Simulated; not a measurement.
CH$_{2}$F$_{2}$Ga (doublet)

Input

```
basis:
  gaussian: {orbitals: def2-TZVPD}
crystal:
  periodic: [false, false, false]
  atoms:
    - {symbol: C, position_ang: [0.793860, -0.636137, 0.005325]}
    - {symbol: F, position_ang: [-0.404058, -0.911447, 0.594834]}
    - {symbol: F, position_ang: [2.524348, 1.494291, -1.475897]}
    - {symbol: Ga, position_ang: [0.905992, 1.324794, -0.748586]}
    - {symbol: H, position_ang: [1.620743, -0.718563, 0.732294]}
    - {symbol: H, position_ang: [0.967746, -1.294608, -0.863690]}
magnetization: {spin_polarized: true, initial_magnetization: 1}
hamiltonian: {xc: pbe0}
output: {forces: true, orbitals: {seedname: orbitals}}
```

Run with:

```sh
dft run input.yaml --threads 1 --pin off --max-ram 2610MiB --events-out events.jsonl --progress --plain --runs-dir runs
```

Geometry: B3LYP-D3(BJ)/def2-SVP.

Theory: isolated molecule in a Gaussian basis; Kohn-Sham density functional theory, functional PBE0.

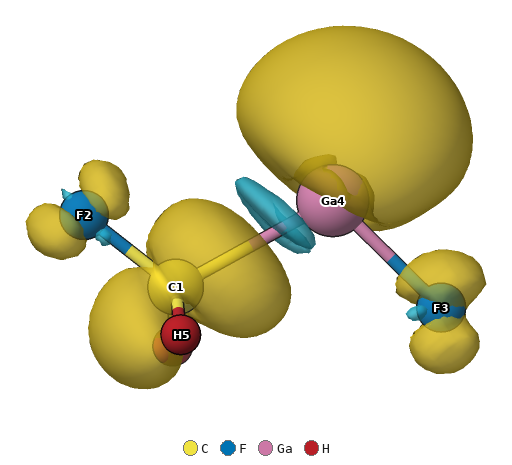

Figure 1. Isosurfaces of the spin density at +0.015 (yellow) and −0.015 e/Å³ (cyan), seen across its widest extent.

Describe the spin distribution.

Answer. The unpaired spin (1 electron) lies mostly on Ga4 (about 0.6) and C1 (about 0.2), in electrons by Hirshfeld's partition.

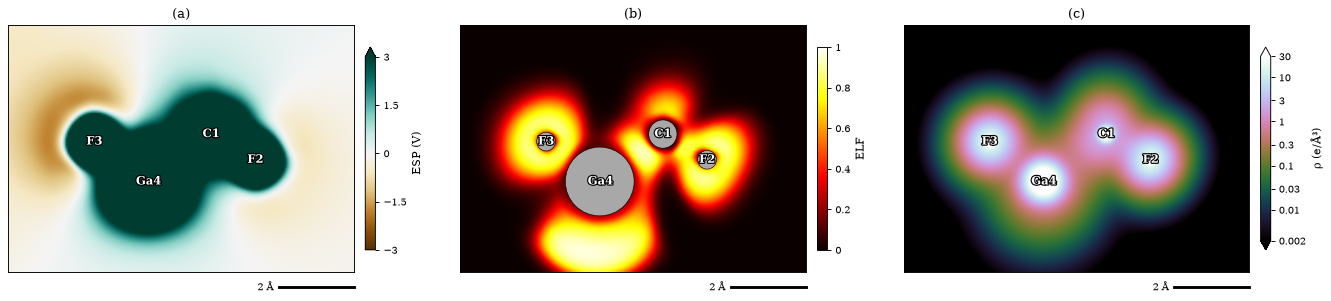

Figure 2. (a) electrostatic potential; (b) electron localisation function; (c) total electron density on the plane of atoms C1, Ga4 and F3. Grey discs cover the atomic cores in the ELF map.

Read the bonding off the picture.

Answer.
- The section cuts through C, F and Ga sites.
- C–F (1.36 Å): the density is about 2.2 e/Å³ at the midpoint, with its minimum of 1.7 e/Å³ about 0.5 Å from C; the ELF peaks at about 0.80 between the atoms: a shared but strongly polarised pair.
- Ga–F (1.78 Å): the density is about 0.84 e/Å³ at the midpoint; the ELF peaks at about 0.85 in the valence shell of F, 0.5 Å from its nucleus, and is about 0.20 at the midpoint.
- C–Ga (2.10 Å): ρ at the midpoint is about 0.62 e/Å³; the ELF peaks at about 0.95 in the valence shell of C, 0.7 Å from its nucleus, and is about 0.60 at the midpoint.
- The ELF also peaks beside F2 and F3, away from the bonds: non-bonding electrons, paired or unpaired.
- In this plane, outside the dense part of the molecule, the potential is most negative (−1.8 V) near F3.

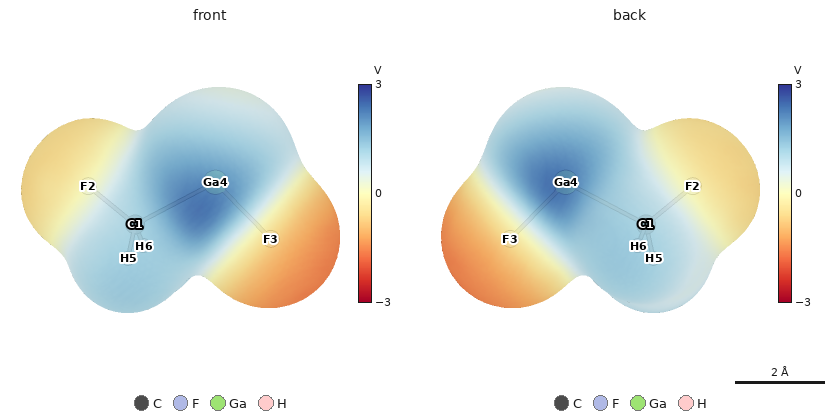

Figure 3. The molecular electrostatic potential painted on the density surface at 0.002 e/bohr³, seen from the front and from behind; the colour scale runs from red (negative) to blue (positive).

Which sites attract a positive test charge, and which a negative one?

Answer. A positive charge is drawn to the negative regions and a negative charge to the positive ones. The most negative region (about −1.6 V, or −37 kcal/mol for a unit charge) lies over F3, the most positive (about +2.4 V, or +55 kcal/mol for a unit charge) over Ga4.

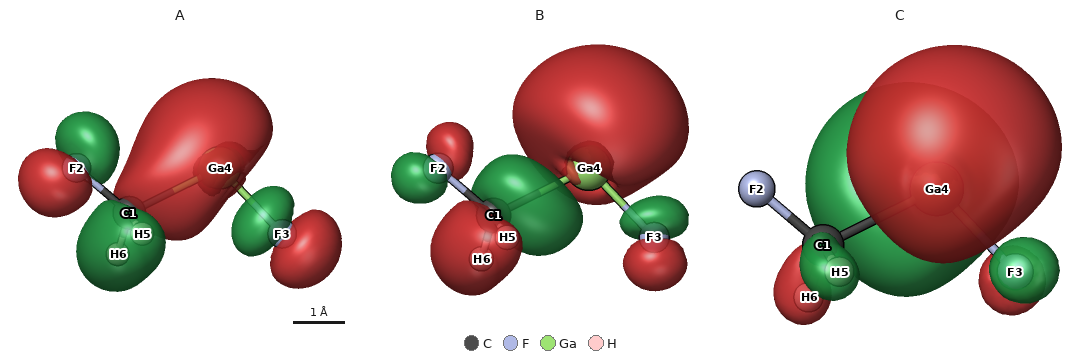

Figure 4. Three frontier orbitals at ±0.08 Å⁻³ᐟ² (green and red are the two phases), in no order.

Order the three orbitals by energy and name them. All are α orbitals.

Answer. A is the HOMO−1 (α) (−9.29 eV). By Hirshfeld shares it lies mainly on Ga4 (about 35 %), C1 (about 20 %), F2 (about 20 %) and F3 (about 20 %). B is the HOMO (α) (−6.44 eV). Its weight (Hirshfeld) is mainly on Ga4 (about 60 %), C1 (about 20 %) and F3 (about 5 %). C is the LUMO (α) (−1.64 eV). By Hirshfeld shares it lies mainly on Ga4 (about 85 %).

What is the gap between the highest occupied and lowest empty α orbitals?

Answer. 4.80 eV between the orbital energies.

Run time: the run behind this (6 atoms in its input) took 32 s of wall time on one thread of AMD EPYC (Zen 3). The host was shared, so the time is rough. The program was a development build.
